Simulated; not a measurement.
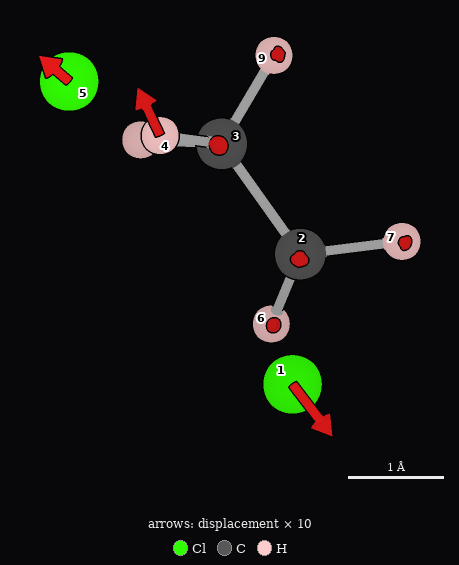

This is a constrained relaxation of C₂H₅Cl₂ (charge −1). The starting structure is drawn; red arrows show the displacements, 10 times their true length. The two geometries are superimposed by the best rigid fit.

The picture is a ball-and-stick view, seen from a free direction.

The reaction that was planned forms H4–Cl5 and breaks Cl1–C2, C3–H4 (atoms numbered from 1 in input order).

Theory: RKS PBE0-D4/def2-SVPD. (held fixed: the distance between atoms 4 (H) and 5 (Cl), the distance between atoms 1 (Cl) and 2 (C), the distance between atoms 3 (C) and 4 (H), counting from 1; force threshold 0.08 eV/Å; at most 120 steps)

### What happened in the run?

The atom that moves furthest after the best rigid fit is a Cl atom (0.074 Å). Largest moves by element: Cl 0.074 Å, H 0.060 Å, C 0.025 Å. Among the contacts that change: C–H 1.083 → 1.098 Å, C–C 1.436 → 1.449 Å. Bond angles that change, for instance: C–C–H 115.2° → 117.9°. The optimiser took 3 steps. The run took about 24 core-seconds on a shared host.
